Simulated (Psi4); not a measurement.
# C2H4 (ethylene), step by step, part 2 of 2

Psi4 1.11. The steps go on from the part before.

**3. Vibrational wavenumbers at HF/def2-TZVP (density fitting) (run 2)**

The input, job.in:

```
memory 1600 MB

molecule system {
  C     -0.086908    -0.635594    -0.141870
  C      0.086696     0.635541     0.141830
  H      0.031500    -1.401590     0.602891
  H     -0.354459    -0.962028    -1.130453
  H     -0.031458     1.401534    -0.602976
  H      0.354442     0.961957     1.130370
  units angstrom
}

set t 298.15
set rotational_symmetry_number 4

e_tot = frequencies('scf/def2-TZVP')
```

Started as:

```bash
$ psi4 -i job.in -o job.out -n 1
```

job.out, cut to the lines that bear on the results:

```text
[...]
  Running in c1 symmetry.
[...]
  Nuclear repulsion =   33.750851179879341
[...]
  Multiplicity = 1
[...]
  Nalpha       = 8
  Nbeta        = 8
[...]
    Number of basis functions: 86
[...]
   @DF-RHF iter   1:   -77.99244266472078   -6.46887e-01   4.13210e-03 DIIS/ADIIS
[...]
  -Total Gradient:
     Atom            X                  Y                   Z
    ------   -----------------  -----------------  -----------------
       1        0.000021345828     0.000145681435     0.000032304303
       2       -0.000054546356    -0.000146730816    -0.000027393714
       3       -0.000008350014    -0.000001984504    -0.000053840651
       4        0.000011168897    -0.000027352704     0.000046093234
       5        0.000027455916     0.000002605924     0.000050434612
       6        0.000002925729     0.000027780666    -0.000047597784
[...]
   @DF-RHF iter   8:   -78.06550208351844   -2.84217e-11   7.92876e-09 DIIS
[...]
  @DF-RHF Final Energy:   -78.06550208351844
   => Energetics <=
    Nuclear Repulsion Energy =             33.7508511798793407
    One-Electron Energy =                -170.8160940598589832
    Two-Electron Energy =                  58.9997407964612108
    Total Energy =                        -78.0655020835184388
[...]
  ==> Harmonic Vibrational Analysis <==
[...]
  Freq [cm^-1]                 891.2297           1085.1623           1105.8577
[...]
  IR activ [km/mol]             0.0286             117.9383             0.0000
[...]
  Freq [cm^-1]                1140.2309           1343.4201           1475.8292
[...]
  IR activ [km/mol]             0.0000              0.0000              0.0000
[...]
  Freq [cm^-1]                1590.4562           1819.5556           3273.6485
[...]
  IR activ [km/mol]            11.6023              0.0000             19.8729
[...]
  Freq [cm^-1]                3293.8983           3345.3206           3373.9201
[...]
  IR activ [km/mol]             0.0000              0.0000             27.6904
[...]
  Total E_0, Enthalpy at 0 [K]                                                          -78.01142174 [Eh]
[...]
  Total H, Enthalpy at  298.15 [K]                                                      -78.00749766 [Eh]
[...]
  Total G, Gibbs energy at  298.15 [K]                                                  -78.03224738 [Eh]
[...]
```

Wall time 9.9 s (1 thread of Intel Xeon 6975P-C (Granite Rapids), shared host); peak memory 0.28 GiB.

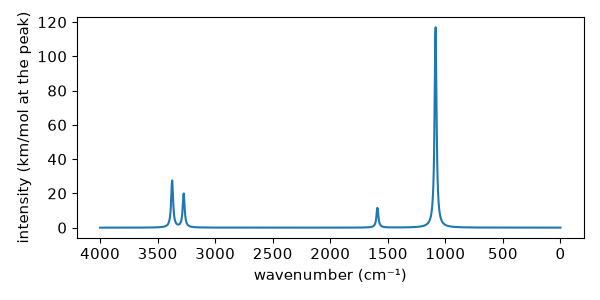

Harmonic infrared spectrum, unscaled, lines broadened by 10 cm⁻¹.

**4. A single-point energy at DLPNO-CCSD(T)/cc-pVTZ (density fitting, density fitting for correlation) (run 3)**

The input, c2h4.in:

```
memory 1.6 GB

molecule {
  0 1
  C     -0.086908    -0.635594    -0.141870
  C      0.086696     0.635541     0.141830
  H      0.031500    -1.401590     0.602891
  H     -0.354459    -0.962028    -1.130453
  H     -0.031458     1.401534    -0.602976
  H      0.354442     0.961957     1.130370
  units angstrom
}

set basis cc-pVTZ
set scf_type df
set freeze_core true

energy('dlpno-ccsd(t)')
print_variables()
```

Started as:

```bash
$ psi4 c2h4.in c2h4.out -n 1
```

c2h4.out, cut to the lines that bear on the results:

```text
[...]
  Running in c1 symmetry.
[...]
  Nuclear repulsion =   33.750851179879341
[...]
  Multiplicity = 1
[...]
  Nalpha       = 8
  Nbeta        = 8
[...]
    Number of basis functions: 116
[...]
   @DF-RHF iter   1:   -77.99602442433793   -6.37813e-01   2.96650e-03 ADIIS/DIIS
[...]
    Orbital Energies [Eh]
    ---------------------
    Doubly Occupied:
       1A    -11.224316     2A    -11.222420     3A     -1.039078
       4A     -0.792950     5A     -0.646117     6A     -0.591393
       7A     -0.505069     8A     -0.380576
[...]
  @DF-RHF Final Energy:   -78.06439205214706
   => Energetics <=
    Nuclear Repulsion Energy =             33.7508511798793407
    One-Electron Energy =                -170.8266475976423067
    Two-Electron Energy =                  59.0114043656159168
    Total Energy =                        -78.0643920521470562
[...]
 Multipole Moments:
 ------------------------------------------------------------------------------------
     Multipole            Electronic (a.u.)      Nuclear  (a.u.)        Total (a.u.)
 ------------------------------------------------------------------------------------
 L = 1.  Multiply by 2.5417464519 to convert [e a0] to [Debye]
 Dipole X            :         -0.0002288            0.0003604            0.0001315
 Dipole Y            :          0.0000075           -0.0000169           -0.0000093
 Dipole Z            :          0.0000387           -0.0000706           -0.0000319
 Magnitude           :                                                    0.0001357
[...]
   * WARNING: This answer will likely vary from one obtained by a energy('dlpno-mp2') call
                due to lack of a semi-canonical MP2 prescreening step in DLPNO-MP2, as well
[...]
  @LCCSD(T) iter   3:  -0.014549874868 -8.389e-07  5.574e-08        6
[...]
  "DLPNO PNO TRUNCATION ERROR"      =>      -0.000442924465
  "DLPNO SC-LMP2 PAIR ENERGY"       =>       0.000000000000
[...]
```

Wall time 35 s (1 thread of Intel Xeon 6975P-C (Granite Rapids), shared host); peak memory 0.61 GiB.

**5. Summary of results**

The summary covers parts 1 to 2.

| quantity | value |
| --- | --- |
| run 1, HF/def2-TZVP: total energy at the end | -78.06550 Eh |
| run 1, HF/def2-TZVP: dipole moment | 0.00 D |
| run 1, HF/def2-TZVP: HOMO energy | -10.37 eV |
| run 1, HF/def2-TZVP: LUMO energy | 3.98 eV |
| run 1, HF/def2-TZVP: HOMO–LUMO gap | 14.35 eV |
| run 2, HF/def2-TZVP: lowest harmonic wavenumber | 891 cm⁻¹ |
| run 2, HF/def2-TZVP: highest harmonic wavenumber | 3374 cm⁻¹ |
| run 2, HF/def2-TZVP: zero-point energy | 142.0 kJ/mol |
| run 2, HF/def2-TZVP: ideal-gas entropy at 298.15 K (symmetry number 4 as used) | 52.1 cal/(mol K) |
| run 3, DLPNO-CCSD(T)/cc-pVTZ: total energy | -78.43815 Eh |
| run 3, DLPNO-CCSD(T)/cc-pVTZ: HOMO energy (Hartree–Fock orbitals) | -10.36 eV |
| run 3, DLPNO-CCSD(T)/cc-pVTZ: LUMO energy (Hartree–Fock orbitals) | 4.25 eV |
| run 3, DLPNO-CCSD(T)/cc-pVTZ: HOMO–LUMO gap (Hartree–Fock orbitals) | 14.60 eV |
| run 3, DLPNO-CCSD(T)/cc-pVTZ: correlation energy (2 core orbitals frozen) | -373.8 mEh |
| run 3, DLPNO-CCSD(T)/cc-pVTZ: (T) correction | -14.62 mEh |
| run 3, DLPNO-CCSD(T)/cc-pVTZ: T1 diagnostic | 0.010 |

In words: The optimisation (run 1, HF/def2-TZVP) took 3 steps and changed the energy by -0.002 eV. All 12 modes (run 2, HF/def2-TZVP) are real, so the shape is a minimum at this level. The triples (run 3, DLPNO-CCSD(T)/cc-pVTZ) make up 3.9 % of the correlation energy.
